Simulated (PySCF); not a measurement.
# H2S (hydrogen sulfide) at NEVPT2(2,2)/SBKJC (core potential)

What is the energy change on altering one bond length of H2S (hydrogen sulfide) at NEVPT2(2,2)/SBKJC (core potential)? The job is set up through a Python script.

The results are computed with PySCF 2.14.0.

8 further runs of the same task are left out: 8 set aside as unsound or not needed.

## 1. Starting point

The species is H2S (3 atoms), meant as a singlet with charge 0. As SMILES, `S`. The shape is that of a PBE0-D4/def2-TZVP optimisation.

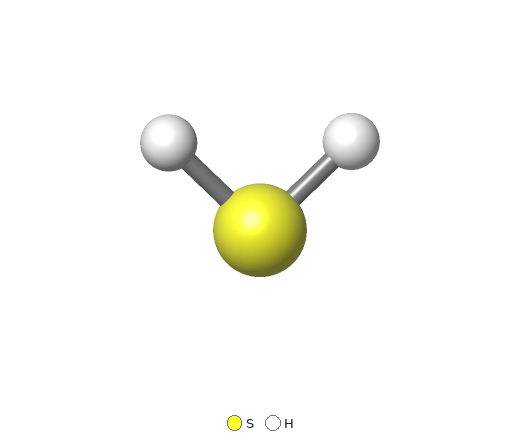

The structure, seen from a chosen angle (sulfur yellow, hydrogen white).

## 2. A single-point energy at NEVPT2(2,2)/SBKJC (core potential)

Contents of job.py:

```python
# S
import numpy
from pyscf import gto, scf, mp, mcscf, mrpt

system = gto.M(
    atom='''
S      0.936359    -0.530257     0.460904
H      0.185004     1.885380     0.306892
H     -1.121363    -1.355123    -0.767796
''',
    basis='sbkjc',
    max_memory=1860,
    verbose=3,
    unit='bohr',
    ecp={'S': 'sbkjc'},
)

hf = scf.RHF(system)
hf.conv_tol = 1e-10
hf.kernel()
if not hf.converged:
    hf = hf.newton().run(hf.mo_coeff, hf.mo_occ)

pt = mp.MP2(scf.addons.convert_to_uhf(hf)).run()
noons, natorbs = mcscf.addons.make_natural_orbitals(pt)
print('natural occupations', numpy.round(noons[:40], 4))
cas = mcscf.CASSCF(hf, 2, 2)
cas.fix_spin_(ss=0.0)
cas.natorb = True
cas.kernel(natorbs)
e_pt2 = mrpt.NEVPT(cas).kernel()
energy = cas.e_tot + e_pt2
print('Final energy', energy)
```

Command:

```console
$ OMP_NUM_THREADS=1 python job.py
```

The log of the run:

```text
converged SCF energy = -11.0506729192018
E(UMP2) = -11.0997961229961  E_corr = -0.0491232037943251
E(SCS-UMP2) = -11.1049809958268  E_corr = -0.0543080766249792
natural occupations [1.9952e+00 1.9915e+00 1.9837e+00 1.9815e+00 1.7900e-02 1.4100e-02
 7.5000e-03 4.2000e-03 2.6000e-03 9.0000e-04 5.0000e-04 4.0000e-04]
CASSCF energy = -11.0595645812613
CASCI E = -11.0595645812613  E(CI) = -1.64653114377245  S^2 = 0.0000000
Sr    (-1)',   E = -0.00000000000678
Si    (+1)',   E = -0.00000000002243
Sijrs (0)  ,   E = -0.01624824981462
Sijr  (+1) ,   E = -0.00081626702513
Srsi  (-1) ,   E = -0.00488179649246
Srs   (-2) ,   E = -0.00281994739904
Sij   (+2) ,   E = -0.00254498702780
Sir   (0)' ,   E = -0.01721462702858
Nevpt2 Energy = -0.044525874816834
Final energy -11.104090456078112
```

It took 0.95 s on 1 thread of Arm Neoverse V1, shared host; peak memory 0.12 GiB.

## 3. The distorted shape

Contents of calc.py:

```python
import numpy
from pyscf import gto, scf, mp, mcscf, mrpt

mol = gto.M(
    atom=[
    ('S', (1.039950, -0.062350, 0.569000)),
    ('H', (0.642350, 1.215950, 0.487500)),
    ('H', (-0.593400, -0.717100, -0.406300)),
],
    verbose=3,
    ecp={'S': 'sbkjc'},
    basis='sbkjc',
    charge=0,
    max_memory=1860,
)

mf = scf.RHF(mol)
mf.conv_tol = 1e-10
mf.kernel()
if not mf.converged:
    mf = mf.newton().run(mf.mo_coeff, mf.mo_occ)

pt = mp.MP2(scf.addons.convert_to_uhf(mf)).run()
noons, natorbs = mcscf.addons.make_natural_orbitals(pt)
print('natural occupations', numpy.round(noons[:40], 4))
cas = mcscf.CASSCF(mf, 2, 2)
cas.fix_spin_(ss=0.0)
cas.natorb = True
cas.kernel(natorbs)
e_pt2 = mrpt.NEVPT(cas).kernel()
e_tot = cas.e_tot + e_pt2
print('E(%s) = %.9f' % ('NEVPT2', e_tot))
```

Command:

```console
$ OMP_NUM_THREADS=1 python calc.py
```

The log of the run:

```text
converged SCF energy = -10.9696245790343
E(UMP2) = -11.033734885612  E_corr = -0.0641103065777108
E(SCS-UMP2) = -11.0406882137509  E_corr = -0.0710636347166006
natural occupations [1.9942e+00 1.9899e+00 1.9813e+00 1.9452e+00 5.5100e-02 1.6800e-02
 9.0000e-03 4.1000e-03 2.5000e-03 1.0000e-03 6.0000e-04 3.0000e-04]
CASSCF energy = -11.0165762701242
CASCI E = -11.0165762701242  E(CI) = -1.34187354090257  S^2 = 0.0000000
Sr    (-1)',   E = 0.00000000000000
Si    (+1)',   E = 0.00000000000085
Sijrs (0)  ,   E = -0.02470711484163
Sijr  (+1) ,   E = -0.00092817344671
Srsi  (-1) ,   E = -0.00319035972435
Srs   (-2) ,   E = -0.00040055325105
Sij   (+2) ,   E = -0.00056002779715
Sir   (0)' ,   E = -0.00494709057771
Nevpt2 Energy = -0.034733319637745
E(NEVPT2) = -11.051309590
```

It took 0.82 s on 1 thread of Arm Neoverse V1, shared host; peak memory 0.12 GiB.

## 4. Summary of results

Level: NEVPT2(2,2)/SBKJC (core potential).

| quantity | value |
| --- | --- |
| first shape: total energy | -11.10409 Eh |
| first shape: dipole moment (Hartree–Fock density) | 2.06 D |
| first shape: HOMO energy (Hartree–Fock orbitals) | -10.60 eV |
| first shape: LUMO energy (Hartree–Fock orbitals) | 4.90 eV |
| first shape: HOMO–LUMO gap (Hartree–Fock orbitals) | 15.49 eV |
| distorted shape: total energy | -11.05131 Eh |
| distorted shape: dipole moment (Hartree–Fock density) | 1.83 D |
| distorted shape: HOMO energy (Hartree–Fock orbitals) | -10.65 eV |
| distorted shape: LUMO energy (Hartree–Fock orbitals) | 0.53 eV |
| distorted shape: HOMO–LUMO gap (Hartree–Fock orbitals) | 11.18 eV |
| energy change with the S1–H3 bond stretched from 1.341 to 2.012 Å | 1.436 eV |

With the S1–H3 bond stretched from 1.341 to 2.012 Å the energy rises by 1.44 eV (33 kcal/mol). The first shape isn't relaxed at this level, so the change isn't measured from a minimum. Mulliken charges (first shape) of the mean-field density run from -0.07 on S1 to +0.03 on H2.
